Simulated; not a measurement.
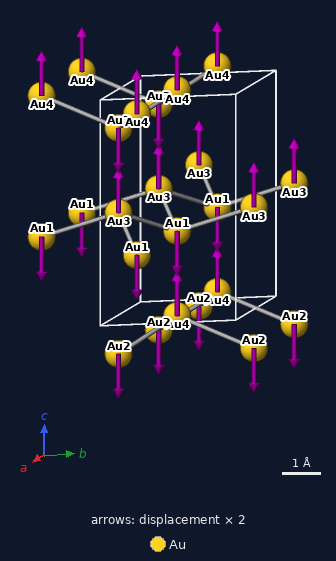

A relaxation of crystalline Au (built on the lonsdaleite_194 type) (coarse preliminary run). The starting structure is drawn; purple arrows show the displacements (the part carried along by the change of the cell is left out), magnified 2 times.

The picture is a ball-and-stick view of the cell of the calculation, repeated 2 × 1 × 1 with one cell outlined, seen slightly off an axis.

Case: lonsdaleite type (P6_3/mmc, No. 194).

The calculation used DFT r2SCAN, scalar-relativistic, plane waves, PAW. (plane-wave cutoff 500 eV; k-point mesh 6 × 6 × 4; occupations gaussian; smearing width 0.1 eV; no spin polarisation; cell and atoms relaxed; force threshold 0.04 eV/Å; at most 70 steps)

> What happened in the run?

The largest moves relative to the cell, 0.62 Å, are those of Au1, Au2, Au3 and Au4. Au2 goes along −c. The drawn cell changes as follows: a = b 3.725 → 2.800 Å (−24.8 %), c 6.146 → 10.800 Å (+75.7 %); the volume changes by −0.7 %. Among the contacts that change: Au1–Au1 3.725 → 2.800 Å, Au1–Au3 2.284 → 3.056 Å, Au1–Au4 2.305 → 2.807 Å. Among the angles between lasting bonds that change: Au3–Au1–Au4 109.7° → 148.1°. The space group stays P6_3/mmc (No. 194). The energy falls by 2366 meV per atom in 23 accepted moves (27 points after the start). Largest force component: 1 eV/Å at the start, 0.013 eV/Å at the end. Pressure: 85.09 GPa at the start and −0.23 GPa at the end. The line search rejected the trial steps at points 13, 24 of the run. The SCF was repeated twice at an unchanged geometry on a basis and grid sized afresh for the cell, which shifted the energy by 214 meV per atom at most.

The r2SCAN cell relaxation behind this (4 atoms in its input) took 2.3 min of wall time on one thread (processor not recorded). The program was a development build.
